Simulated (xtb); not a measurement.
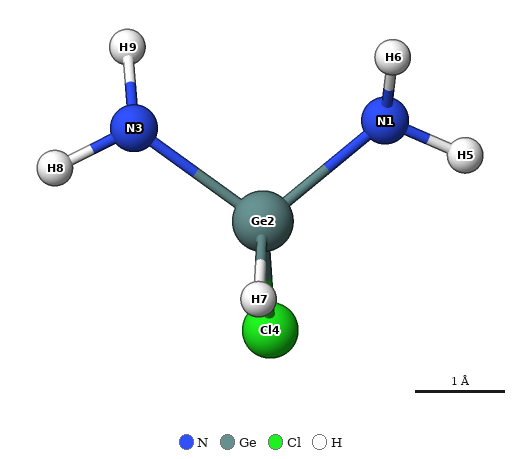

Fig. 1: The structure as given in the input (ball-and-stick view, seen at a tilt; atoms are numbered from 1 in the order of the input). Sticks mark near contacts.

# Run report: GeN₂H₅Cl, energy and gradient calculation

The run: energy and gradient calculation of GeN₂H₅Cl, SMILES [NH2][GeH]([NH2])[Cl]. Method and program: GFN-FF (xtb 6.7.1).

A bond length was changed on purpose from its optimised value.

The input (struc.xyz):
```
9

N     -0.316950     1.357591    -0.484794
Ge     0.620460    -0.188549    -0.534764
N      0.490590    -0.861739     1.137666
Cl    -0.348260    -1.361859    -2.006704
H     -0.478620     1.834381    -1.359264
H     -0.035900     2.029131     0.213476
H      2.097290    -0.129989    -0.865334
H      0.928250    -1.753579     1.315466
H     -0.720610    -0.884100     1.645900
```

Machine: 1 thread of Arm Neoverse N1, 98 GiB of memory available, shared host.

Command:
```bash
xtb struc.xyz --grad --gff > out.txt
```

The program's output:
```
* xtb version 6.7.1
   ID    Z sym.   atoms
    1    7 N      1, 3
    2   32 Ge     2
    3   17 Cl     4
    4    1 H      5-9

           -------------------------------------------------
          |                Calculation Setup                |
           -------------------------------------------------

          program call               : xtb struc.xyz --grad --gff
          coordinate file            : struc.xyz
          omp threads                :                     1

          ==================== Thresholds ====================
          CN  :   150.00000
          rep :   500.00000
          disp:  2500.00000
          HB1 :   250.00000
          HB2 :   450.00000

          Pauling EN used:
          Z : 1  EN :  2.20
          Z : 7  EN :  3.04
          Z :17  EN :  3.16
          Z :32  EN :  2.01
          electric field strengths (au): 0.000

           -------------------------------------------------
          |           Force Field Initialization            |
           -------------------------------------------------

          distances ...
          ----------------------------------------
          generating topology and atomic info file ...
          pair mat ...
          computing topology distances matrix with Floyd-Warshall algo ...
          making topology EEQ charges ...
          #fragments for EEQ constrain: 1
          ----------------------------------------
          generating topology and atomic info file ...
          pair mat ...
          computing topology distances matrix with Floyd-Warshall algo ...
          making topology EEQ charges ...
          #fragments for EEQ constrain: 1
          rings ...
          # BATM   32
          # H in HB   5

  atom   neighbors  erfCN metchar sp-hybrid imet pi  qest     coordinates
    1  N       3    2.78   0.00         3    0    0  -0.344   -0.598949    2.565475   -0.916128
    2  Ge      4    3.48   0.01         3    0    0   0.300    1.172499   -0.356306   -1.010558
    3  N       3    2.52   0.00         3    0    0  -0.344    0.927081   -1.628451    2.149877
    4  Cl      1    0.97   0.00         0    0    0  -0.186   -0.658116   -2.573541   -3.792121
    5  H       1    0.98   0.00         0    0    0   0.143   -0.904461    3.466478   -2.568637
    6  H       1    0.98   0.00         0    0    0   0.143   -0.067841    3.834502    0.403411
    7  H       1    0.96   0.01         0    0    0   0.001    3.963304   -0.245644   -1.635244
    8  H       1    0.98   0.00         0    0    0   0.143    1.754138   -3.313784    2.485870
    9  H       1    0.67   0.11         0    0    0   0.143   -1.361756   -1.670707    3.110300

          #atoms :   9
          #bonds :   8
          #angl  :   12
          #tors  :   14
          #nmol  :   1
          #optfrag :   1
           -------------------------------------------------
          |                   G F N - F F                   |
          |          A general generic force-field          |
          |                  Version 1.0.3                  |
           -------------------------------------------------
          Number of HB bonds (bound hydrogen)     7
          Number of HB bonds (unbound hydrogen)   8
          Number of XB bonds                      0

 E+G (total)                   0 d,  0 h,  0 min,  0.000 sec
 distance/D3 list               ...        0 min,  0.000 sec (  0.609%)
 non bonded repulsion           ...        0 min,  0.000 sec (  4.475%)
 dCN                            ...        0 min,  0.000 sec (  7.207%)
 EEQ energy and q               ...        0 min,  0.000 sec (  7.521%)
 D3                             ...        0 min,  0.000 sec (  7.732%)
 EEQ gradient                   ...        0 min,  0.000 sec (  2.081%)
 bonds                          ...        0 min,  0.000 sec (  6.810%)
 bend and torsion               ...        0 min,  0.000 sec ( 10.778%)
 bonded ATM                     ...        0 min,  0.000 sec (  2.693%)
 HB/XB (incl list setup)        ...        0 min,  0.000 sec ( 44.305%)

         :::::::::::::::::::::::::::::::::::::::::::::::::::::
         ::                     SUMMARY                     ::
         :::::::::::::::::::::::::::::::::::::::::::::::::::::
         :: total energy              -0.917975142667 Eh    ::
         :: gradient norm              0.198765687834 Eh/a0 ::
         ::.................................................::
         :: bond energy               -0.925798085419 Eh    ::
         :: angle energy               0.025193678463 Eh    ::
         :: torsion energy             0.001126100260 Eh    ::
         :: repulsion energy           0.046704413696 Eh    ::
         :: electrostat energy        -0.061214365067 Eh    ::
         :: dispersion energy         -0.003943760785 Eh    ::
         :: HB energy                 -0.000000036339 Eh    ::
         :: XB energy                  0.000000000000 Eh    ::
         :: bonded atm energy         -0.000043087475 Eh    ::
         :: external energy            0.000000000000 Eh    ::
         :: add. restraining           0.000000000000 Eh    ::
         :: total charge               0.000000000000 e     ::
         :::::::::::::::::::::::::::::::::::::::::::::::::::::

           -------------------------------------------------
          |                Property Printout                |
           -------------------------------------------------

molecular dipole:
                 x           y           z       tot (Debye)
 q only:        0.395       0.400       0.369       1.710

           -------------------------------------------------
          | TOTAL ENERGY               -0.917975142667 Eh   |
          | GRADIENT NORM               0.198765687834 Eh/α |
           -------------------------------------------------
########################################################################
[WARNING] Runtime exception occurred
-1- gfnff_setup: Could not read topology file.
########################################################################

------------------------------------------------------------------------
------------------------------------------------------------------------
 total:
 *  cpu-time:     0 d,  0 h,  0 min,  0.004 sec
 * ratio c/w:     0.987 speedup
 SCF:
 *  cpu-time:     0 d,  0 h,  0 min,  0.001 sec
 * ratio c/w:     0.999 speedup
```

Standard error:
```
normal termination of xtb
```

Results in brief:

| quantity | value |
| --- | --- |
| outcome | converged |
| total energy | −0.917975 hartree |
| dispersion energy | −0.003944 hartree |
| largest force | 7.266 eV/Å |
| dipole moment | 1.71 D |
| peak memory | 0.07 GiB |
